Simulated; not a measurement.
## Nudged elastic band of CH4ClNOSi

CH4ClNOSi, computed with RKS PBE/def2-mTZVP.

It belongs to a series of runs on one base structure; here: band between the two ends.

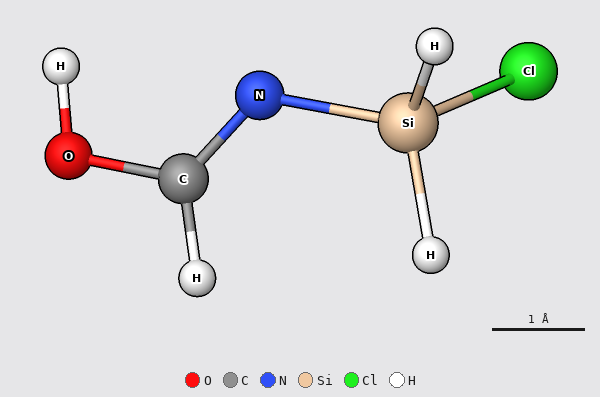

*The input geometry (ball-and-stick view, seen at a tilt).*

### Results in brief

| quantity | value |
| --- | --- |
| outcome | converged |
| highest image above the start | 2.731 eV |
| highest image above the end | 1.357 eV |
| hardware | 2 threads of Intel Xeon (Granite Rapids), 16 GiB of memory available, shared host |
| wall time | 2.2 min (CPU time 4.2 min) |
| peak memory | 0.17 GiB |

### Notes

Whether the highest image is a saddle point, and of what order, was not checked.

### Input
```yaml
crystal:
  periodic: [false, false, false]
  atoms:
    - { symbol: O, position_ang: [2.067174, 0.79059, -1.158057] }
    - { symbol: C, position_ang: [1.038324, 0.061173, -0.678498] }
    - { symbol: "N", position_ang: [0.07258, 0.56965, -0.025891] }
    - { symbol: Si, position_ang: [-1.255621, -0.350313, 0.609084] }
    - { symbol: Cl, position_ang: [-1.143147, -0.392319, 2.687878] }
    - { symbol: H, position_ang: [1.892978, 1.721083, -0.886203] }
    - { symbol: H, position_ang: [1.185227, -0.999285, -0.949617] }
    - { symbol: H, position_ang: [-2.528132, 0.327319, 0.245029] }
    - { symbol: H, position_ang: [-1.240884, -1.774098, 0.139275] }
basis:
  gaussian: { orbitals: def2-mTZVP }
hamiltonian:
  xc: pbe
neb:
  order_check: false
  images: 9
  f_tol: 0.03
  max_iterations: 60
  final_atoms:
    - { symbol: O, position_ang: [1.66617672, 0.86111898, -1.21338952] }
    - { symbol: C, position_ang: [0.82744998, 0.05912357, -0.53913712] }
    - { symbol: "N", position_ang: [-0.27094357, 0.38422028, 0.06200527] }
    - { symbol: Si, position_ang: [-1.76385061, -0.82085792, 0.47644011] }
    - { symbol: Cl, position_ang: [-1.54103897, -0.70273528, 2.63944485] }
    - { symbol: H, position_ang: [1.3481578, 1.78916579, -1.21070292] }
    - { symbol: H, position_ang: [1.1317381, -0.98890968, -0.56469729] }
    - { symbol: H, position_ang: [-0.49241806, 1.3853955, 0.11714114] }
    - { symbol: H, position_ang: [-0.81677241, -2.01272124, 0.21589547] }
  initial_path:
    images:
      - { positions_ang: [[2.067174, 0.79059, -1.158057], [1.038324, 0.061173, -0.678498], [0.07258, 0.56965, -0.025891], [-1.255621, -0.350313, 0.609084], [-1.143147, -0.392319, 2.687878], [1.892978, 1.721083, -0.886203], [1.185227, -0.999285, -0.949617], [-2.528132, 0.327319, 0.245029], [-1.240884, -1.774098, 0.139275]] }
      - { positions_ang: [[2.02650349, 0.78260921, -1.13356015], [1.00794575, 0.0579218, -0.62932934], [0.00365574, 0.57485154, -0.06603736], [-1.2673223, -0.36438932, 0.60374915], [-1.07692562, -0.46990086, 2.65085815], [1.79690211, 1.71314297, -0.94996671], [1.20522002, -0.99191651, -0.79889691], [-2.33215659, 0.41578892, 0.20845977], [-1.27532361, -1.76430776, 0.09772341]] }
      - { positions_ang: [[1.98583298, 0.77462843, -1.10906329], [0.9775675, 0.05467061, -0.58016069], [-0.06526853, 0.58005308, -0.10618371], [-1.2790236, -0.37846563, 0.59841429], [-1.01070423, -0.54748273, 2.6138383], [1.70082623, 1.70520294, -1.01373042], [1.22521305, -0.98454802, -0.64817683], [-2.13618119, 0.50425884, 0.17189053], [-1.30976322, -1.75451752, 0.05617181]] }
      - { positions_ang: [[1.94516247, 0.76664764, -1.08456644], [0.94718926, 0.05141941, -0.53099203], [-0.13419279, 0.58525461, -0.14633007], [-1.2907249, -0.39254195, 0.59307944], [-0.94448285, -0.62506459, 2.57681845], [1.60475034, 1.69726291, -1.07749413], [1.24520607, -0.97717953, -0.49745674], [-1.94020578, 0.59272877, 0.1353213], [-1.34420282, -1.74472728, 0.01462022]] }
      - { positions_ang: [[1.90449196, 0.75866686, -1.06006958], [0.91681101, 0.04816822, -0.48182337], [-0.20311705, 0.59045615, -0.18647642], [-1.3024262, -0.40661827, 0.58774459], [-0.87826147, -0.70264645, 2.5397986], [1.50867446, 1.68932287, -1.14125784], [1.2651991, -0.96981104, -0.34673666], [-1.74423037, 0.68119869, 0.09875206], [-1.37864243, -1.73493704, -0.02693138]] }
      - { positions_ang: [[1.86382145, 0.75068607, -1.03557273], [0.88643276, 0.04491702, -0.43265471], [-0.27204131, 0.59565769, -0.22662278], [-1.3141275, -0.42069458, 0.58240973], [-0.81204008, -0.78022831, 2.50277875], [1.41259857, 1.68138284, -1.20502155], [1.28519212, -0.96244255, -0.19601657], [-1.54825496, 0.76966861, 0.06218283], [-1.41308204, -1.7251468, -0.06848297]] }
      - { positions_ang: [[1.82429251, 0.77277265, -1.07113609], [0.8746362, 0.04775833, -0.45395119], [-0.27182176, 0.55337021, -0.16889717], [-1.40407213, -0.50072725, 0.56121581], [-0.95783986, -0.76472971, 2.53011197], [1.39971042, 1.70293943, -1.20615782], [1.25450132, -0.96773597, -0.26975272], [-1.33708758, 0.89281399, 0.07317449], [-1.29382011, -1.78266169, -0.01160728]] }
      - { positions_ang: [[1.78476356, 0.79485924, -1.10669944], [0.86283965, 0.05059964, -0.47524767], [-0.27160222, 0.51108273, -0.11117156], [-1.49401675, -0.58075992, 0.54002188], [-1.10363963, -0.7492311, 2.55744519], [1.38682226, 1.72449602, -1.2072941], [1.22381051, -0.9730294, -0.34348886], [-1.1259202, 1.01595937, 0.08416615], [-1.17455819, -1.84017657, 0.04526841]] }
      - { positions_ang: [[1.74523461, 0.81694582, -1.1422628], [0.85104309, 0.05344095, -0.49654415], [-0.27138267, 0.46879524, -0.05344595], [-1.58396137, -0.66079258, 0.51882796], [-1.24943941, -0.73373249, 2.58477841], [1.37393411, 1.74605261, -1.20843037], [1.19311971, -0.97832283, -0.417225], [-0.91475282, 1.13910474, 0.09515782], [-1.05529626, -1.89769146, 0.1021441]] }
      - { positions_ang: [[1.70570567, 0.8390324, -1.17782616], [0.83924654, 0.05628226, -0.51784064], [-0.27116312, 0.42650776, 0.00427966], [-1.67390599, -0.74082525, 0.49763404], [-1.39523919, -0.71823388, 2.61211163], [1.36104595, 1.7676092, -1.20956665], [1.1624289, -0.98361625, -0.49096115], [-0.70358544, 1.26225012, 0.10614948], [-0.93603433, -1.95520635, 0.15901978]] }
      - { positions_ang: [[1.66617672, 0.86111898, -1.21338952], [0.82744998, 0.05912357, -0.53913712], [-0.27094357, 0.38422028, 0.06200527], [-1.76385061, -0.82085792, 0.47644011], [-1.54103897, -0.70273528, 2.63944485], [1.3481578, 1.78916579, -1.21070292], [1.1317381, -0.98890968, -0.56469729], [-0.49241806, 1.3853955, 0.11714114], [-0.81677241, -2.01272124, 0.21589547]] }
```

Command:
```bash
dft run input.yaml --threads 2 --pin off --max-ram 3072MiB --backend cpu --events-out ev --progress --plain --runs-dir out
```

### What the program printed
```
Engine: dft, x86_64-unknown-linux-gnu
Functional definition: PBE
  parameter kappa = 0.804
  parameter beta = 0.06672455060314922
  exchange = pbe_x(kappa = kappa, mu = beta*pi^2/3)
  correlation = pbe_c(beta = beta)
1093 factors; their error is unknown
mean field evaluation 1: about -25019.0981 eV, gradient 7.1e1 eV
mean field evaluation 2: about -24985.3099 eV, gradient 1.3e2 eV
mean field evaluation 4: about -25027.6389 eV, gradient 2.2e1 eV
mean field evaluation 8: about -25028.5549 eV, gradient 1.1e-1 eV
mean field evaluation 16: about -25028.5319 eV, gradient 1.1e-3 eV
mean field -25028.53190109 eV, -919.7815824169 hartree, gradient 4.1e-5 eV, S^2 0.000000; 0 other end points of the search recorded, 0 dependent functions left out
the calculation of the forces begins
reference -25028.53194306 eV, -919.7815839593 hartree; 28, 28 occupied and 90, 90 virtual orbitals, 1093 factors
1093 factors; their error is unknown
mean field evaluation 32: about -25027.1581 eV, gradient 4.9e-2 eV
mean field -25027.15812713 eV, -919.7310971550 hartree, gradient 7.2e-5 eV, S^2 0.000000; 0 other end points of the search recorded, 0 dependent functions left out
[... from here on the field's lines of each further geometry are left out, up to the last ...]
NEB iter   1: max|band force component| = 7.734e0 eV/Å  barrier→ = 4.3935 eV  barrier← = 3.0198 eV  Δτ_max = 0.1976 Å  (360 SCF iters)
NEB iter   2: max|band force component| = 4.124e0 eV/Å  barrier→ = 3.5739 eV  barrier← = 2.2002 eV  Δτ_max = 0.1990 Å  (309 SCF iters)
NEB iter   3: max|band force component| = 1.642e0 eV/Å  barrier→ = 3.1944 eV  barrier← = 1.8206 eV  Δτ_max = 0.1673 Å  (314 SCF iters)
NEB iter   4: max|band force component| = 8.430e-1 eV/Å  barrier→ = 2.9523 eV  barrier← = 1.5785 eV  Δτ_max = 0.0979 Å  (290 SCF iters)
NEB iter   5: max|band force component| = 4.671e-1 eV/Å  barrier→ = 2.8492 eV  barrier← = 1.4755 eV  CI = image 6  Δτ_max = 0.1991 Å  (283 SCF iters)
NEB iter   6: max|band force component| = 7.022e-1 eV/Å  barrier→ = 2.7706 eV  barrier← = 1.3969 eV  CI = image 6  Δτ_max = 0.1005 Å  (321 SCF iters)
NEB iter   7: max|band force component| = 7.348e-1 eV/Å  barrier→ = 2.7442 eV  barrier← = 1.3705 eV  CI = image 6  Δτ_max = 0.0502 Å  (282 SCF iters)
NEB iter   8: max|band force component| = 2.952e-1 eV/Å  barrier→ = 2.7340 eV  barrier← = 1.3603 eV  CI = image 6  Δτ_max = 0.0996 Å  (288 SCF iters)
NEB iter   9: max|band force component| = 1.655e-1 eV/Å  barrier→ = 2.7318 eV  barrier← = 1.3580 eV  CI = image 6  Δτ_max = 0.0353 Å  (289 SCF iters)
NEB iter  10: max|band force component| = 6.455e-2 eV/Å  barrier→ = 2.7315 eV  barrier← = 1.3577 eV  CI = image 6  Δτ_max = 0.0236 Å  (295 SCF iters)
NEB iter  11: max|band force component| = 5.168e-2 eV/Å  barrier→ = 2.7313 eV  barrier← = 1.3575 eV  CI = image 6  Δτ_max = 0.0063 Å  (301 SCF iters)
NEB iter  12: max|band force component| = 3.492e-2 eV/Å  barrier→ = 2.7313 eV  barrier← = 1.3575 eV  CI = image 6  Δτ_max = 0.0076 Å  (295 SCF iters)
the calculation of the forces begins
reference -25027.11701233 eV, -919.7295862138 hartree; 28, 28 occupied and 90, 90 virtual orbitals, 1093 factors
1093 factors; their error is unknown
mean field evaluation 1184: about -25025.8006 eV, gradient 2.2e-5 eV
mean field -25025.80063791 eV, -919.6812103463 hartree, gradient 2.5e-5 eV, S^2 0.000000; 1 other end points of the search recorded, 0 dependent functions left out
the calculation of the forces begins
reference -25025.80067743 eV, -919.6812117985 hartree; 28, 28 occupied and 90, 90 virtual orbitals, 1093 factors
NEB iter  13: max|band force component| = 2.579e-2 eV/Å  barrier→ = 2.7313 eV  barrier← = 1.3575 eV  CI = image 6  Δτ_max = 0.0000 Å  (515 SCF iters)
```

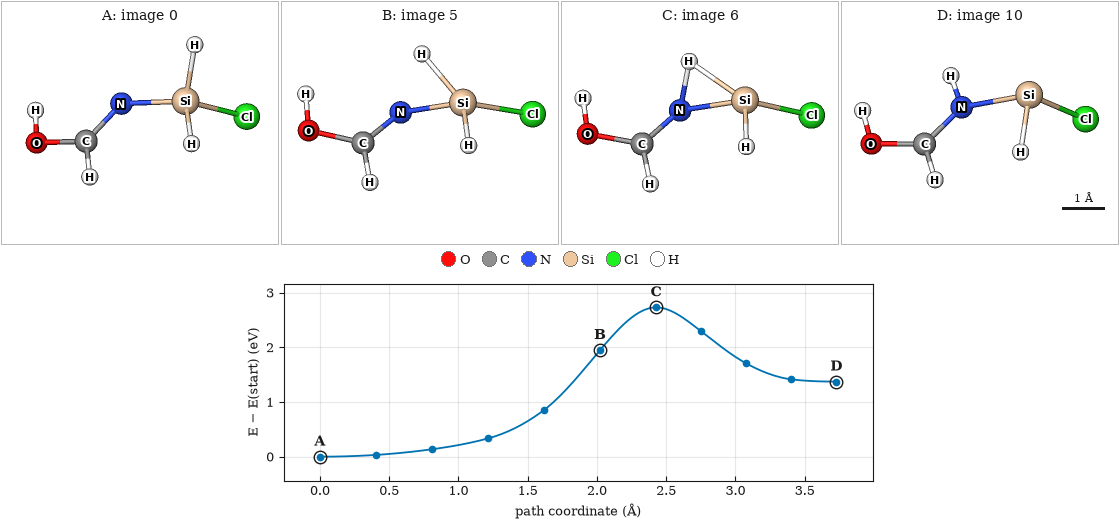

*Images of the last band (counted from 0; ball-and-stick, seen at a tilt) above the energy along the path; the line is a cubic interpolation that uses the forces.*

The highest image is number 6, 2.731 eV above the start and 1.357 eV above the end (the climbing image); the end lies 1.374 eV above the start. The path is 3.73 Å long. The band converged in 13 iterations.

```
Total energy: -25025.80067743 eV, -919.6812117985 hartree
Atom 0 at     1.649283     0.863821    -1.381914 Å, force    -0.002507     0.003180     0.001924 eV/Å
Atom 1 at     0.990755     0.069405    -0.514459 Å, force    -0.002489    -0.005496    -0.000703 eV/Å
Atom 2 at     0.070572     0.477618     0.298465 Å, force     0.003056     0.008057     0.004838 eV/Å
Atom 3 at    -1.439478    -0.525206     0.663783 Å, force    -0.001048    -0.001569    -0.005379 eV/Å
Atom 4 at    -1.585804    -0.798969     2.743106 Å, force    -0.000518    -0.000477     0.003660 eV/Å
Atom 5 at     1.333733     1.783790    -1.238894 Å, force     0.000789    -0.000716    -0.002919 eV/Å
Atom 6 at     1.315926    -0.977748    -0.598782 Å, force     0.001070    -0.002312    -0.000239 eV/Å
Atom 7 at    -1.093539     0.965600    -0.078734 Å, force     0.000949    -0.002070    -0.000018 eV/Å
Atom 8 at    -1.152949    -1.904510     0.090429 Å, force     0.000698     0.001402    -0.001163 eV/Å
Dipole moment:     0.329117     0.211957    -0.541436 e Å
this run last wrote the band of iteration 13 to [file]
```

### The last band as extended XYZ (Å, eV, eV/Å)
```
9
Properties=species:S:1:pos:R:3:forces:R:3 image=0 energy=-25028.53190
O     2.0672    0.7906   -1.1581    0.0007   0.0027  -0.0003
C     1.0383    0.0612   -0.6785    0.0026  -0.0040  -0.0014
N     0.0726    0.5696   -0.0259    0.0062  -0.0078  -0.0038
Si   -1.2556   -0.3503    0.6091   -0.0042  -0.0007   0.0001
Cl   -1.1431   -0.3923    2.6879    0.0011  -0.0011   0.0015
H     1.8930    1.7211   -0.8862   -0.0007  -0.0021   0.0001
H     1.1852   -0.9993   -0.9496   -0.0031   0.0102   0.0029
H    -2.5281    0.3273    0.2450   -0.0026   0.0011  -0.0017
H    -1.2409   -1.7741    0.1393    0.0000   0.0016   0.0026
9
Properties=species:S:1:pos:R:3:forces:R:3 image=1 energy=-25028.49957
O     2.0093    0.8106   -1.2463    0.0470  -0.0103   0.0319
C     1.0855    0.0459   -0.6282   -0.0378   0.0026  -0.0107
N     0.1588    0.5361    0.0910   -0.0320   0.0285  -0.0622
Si   -1.2279   -0.3482    0.6411   -0.0111  -0.0005  -0.0106
Cl   -1.2917   -0.5118    2.7150    0.0627   0.0288  -0.0088
H     1.7628    1.7424   -1.0421    0.0609   0.0002   0.0392
H     1.2714   -1.0173   -0.8610   -0.0106   0.0077  -0.0112
H    -2.4173    0.4382    0.2221   -0.0733  -0.0463   0.0230
H    -1.2624   -1.7422    0.0915   -0.0058  -0.0108   0.0095
9
Properties=species:S:1:pos:R:3:forces:R:3 image=2 energy=-25028.39608
O     1.9151    0.8310   -1.3271    0.1010  -0.0070   0.0489
C     1.1167    0.0310   -0.5902   -0.0127   0.0038  -0.0244
N     0.2658    0.4924    0.2335   -0.0656   0.0423  -0.1073
Si   -1.1802   -0.3509    0.6748   -0.0347   0.0047  -0.0202
Cl   -1.4626   -0.5783    2.7215    0.0943   0.0561   0.0106
H     1.6089    1.7476   -1.1313    0.1387   0.0047   0.0519
H     1.3215   -1.0266   -0.8323   -0.0146   0.0045  -0.0355
H    -2.2562    0.5327    0.1556   -0.1985  -0.1092   0.0722
H    -1.2405   -1.7252    0.0784   -0.0078   0.0001   0.0039
9
Properties=species:S:1:pos:R:3:forces:R:3 image=3 energy=-25028.19765
O     1.7993    0.8435   -1.3829    0.1674  -0.0077   0.0362
C     1.1239    0.0243   -0.5493    0.0621  -0.0123  -0.0404
N     0.3437    0.4617    0.3525    0.0486   0.0075  -0.0703
Si   -1.1379   -0.3625    0.6940    0.0467   0.0720  -0.0050
Cl   -1.5782   -0.6402    2.7044    0.0443   0.1225  -0.0013
H     1.4457    1.7451   -1.1953    0.1824  -0.0102   0.0717
H     1.3459   -1.0299   -0.7851    0.0263  -0.0191  -0.1292
H    -2.0318    0.6444    0.0652   -0.5694  -0.2628   0.1690
H    -1.2222   -1.7326    0.0795   -0.0085   0.1099  -0.0307
9
Properties=species:S:1:pos:R:3:forces:R:3 image=4 energy=-25027.67736
O     1.7108    0.8527   -1.3994    0.2301  -0.0173   0.0133
C     1.0844    0.0338   -0.5225    0.2707  -0.0726  -0.0131
N     0.3175    0.4566    0.3922    0.5546  -0.0474   0.1957
Si   -1.1642   -0.4020    0.6924    0.5840   0.2788   0.0312
Cl   -1.6051   -0.7142    2.7020   -0.1040   0.2147  -0.1438
H     1.3489    1.7542   -1.2293    0.1363  -0.0653   0.1082
H     1.3354   -1.0190   -0.7171    0.0647  -0.1007  -0.3316
H    -1.7226    0.7842   -0.0254   -1.5888  -0.5411   0.2125
H    -1.2166   -1.7925    0.0899   -0.1477   0.3508  -0.0723
9
Properties=species:S:1:pos:R:3:forces:R:3 image=5 energy=-25026.58258
O     1.6692    0.8600   -1.3948    0.2331  -0.0114   0.0108
C     1.0300    0.0494   -0.5163    0.3241  -0.1502   0.0382
N     0.2086    0.4634    0.3566    1.0311  -0.1116   0.4584
Si   -1.2824   -0.4565    0.6795    1.1452   0.5228   0.0204
Cl   -1.5907   -0.7677    2.7247   -0.1931   0.1883  -0.2383
H     1.3279    1.7710   -1.2398    0.0419  -0.0827   0.1042
H     1.3216   -0.9998   -0.6548    0.0637  -0.1703  -0.3750
H    -1.4044    0.8941   -0.0643   -2.3312  -0.5307   0.0766
H    -1.1913   -1.8601    0.0922   -0.3148   0.3458  -0.0952
9
Properties=species:S:1:pos:R:3:forces:R:3 image=6 energy=-25025.80064
O     1.6493    0.8638   -1.3819   -0.0025   0.0032   0.0019
C     0.9908    0.0694   -0.5145   -0.0025  -0.0055  -0.0007
N     0.0706    0.4776    0.2985    0.0031   0.0081   0.0048
Si   -1.4395   -0.5252    0.6638   -0.0010  -0.0016  -0.0054
Cl   -1.5858   -0.7990    2.7431   -0.0005  -0.0005   0.0037
H     1.3337    1.7838   -1.2389    0.0008  -0.0007  -0.0029
H     1.3159   -0.9777   -0.5988    0.0011  -0.0023  -0.0002
H    -1.0935    0.9656   -0.0787    0.0009  -0.0021   0.0000
H    -1.1529   -1.9045    0.0904    0.0007   0.0014  -0.0012
9
Properties=species:S:1:pos:R:3:forces:R:3 image=7 energy=-25026.23849
O     1.6322    0.8730   -1.3669   -0.1594   0.0128  -0.0013
C     0.9637    0.0850   -0.5098   -0.1866   0.0695  -0.0173
N    -0.0364    0.4524    0.2510   -0.6466  -0.1382  -0.2984
Si   -1.5680   -0.6003    0.6387   -0.7591  -0.4367  -0.0841
Cl   -1.5790   -0.8285    2.7479    0.1538  -0.0980   0.1229
H     1.3374    1.7995   -1.2354   -0.0197   0.0548  -0.0860
H     1.3171   -0.9546   -0.5520   -0.0209   0.1169   0.2575
H    -0.8683    1.0712   -0.0843    1.3835   0.6496  -0.0159
H    -1.1104   -1.9439    0.0939    0.2550  -0.2307   0.1225
9
Properties=species:S:1:pos:R:3:forces:R:3 image=8 energy=-25026.82558
O     1.6218    0.8810   -1.3399   -0.0758   0.0043   0.0572
C     0.9305    0.0875   -0.5061   -0.1622  -0.0071  -0.0072
N    -0.1259    0.4016    0.1885   -0.3995  -0.2193  -0.2849
Si   -1.6827   -0.6781    0.5960   -0.5008  -0.3306  -0.1455
Cl   -1.5611   -0.8566    2.7360    0.1456  -0.0575   0.0083
H     1.3312    1.8121   -1.2386   -0.0532   0.0207  -0.0888
H     1.3132   -0.9379   -0.5050   -0.0334   0.0570   0.2026
H    -0.6808    1.2307   -0.0608    0.8454   0.7196   0.0995
H    -1.0577   -1.9866    0.1128    0.2338  -0.1870   0.1589
9
Properties=species:S:1:pos:R:3:forces:R:3 image=9 energy=-25027.11697
O     1.6430    0.8659   -1.2770    0.0137  -0.0120   0.0665
C     0.8788    0.0753   -0.5051   -0.0690  -0.0133  -0.0096
N    -0.2171    0.3945    0.1104   -0.1082  -0.0054  -0.0913
Si   -1.7595   -0.7501    0.5298   -0.0842  -0.0923  -0.0674
Cl   -1.5386   -0.8318    2.6882    0.0518   0.0180  -0.0478
H     1.3164    1.7910   -1.2674   -0.0308  -0.0197  -0.0403
H     1.2522   -0.9501   -0.4662   -0.0768  -0.0119   0.0333
H    -0.5293    1.3663    0.0178    0.1809   0.1633   0.1059
H    -0.9574   -2.0072    0.1525    0.1226  -0.0267   0.0507
9
Properties=species:S:1:pos:R:3:forces:R:3 image=10 energy=-25027.15813
O     1.6662    0.8611   -1.2134    0.0027  -0.0014  -0.0025
C     0.8275    0.0591   -0.5391   -0.0011   0.0038   0.0006
N    -0.2709    0.3842    0.0620    0.0012   0.0031   0.0000
Si   -1.7639   -0.8209    0.4764    0.0000  -0.0005   0.0017
Cl   -1.5410   -0.7027    2.6394   -0.0023   0.0008  -0.0015
H     1.3482    1.7892   -1.2107   -0.0021  -0.0003   0.0018
H     1.1317   -0.9889   -0.5647    0.0013  -0.0025  -0.0027
H    -0.4924    1.3854    0.1171   -0.0002  -0.0021   0.0015
H    -0.8168   -2.0127    0.2159    0.0003  -0.0010   0.0012
```
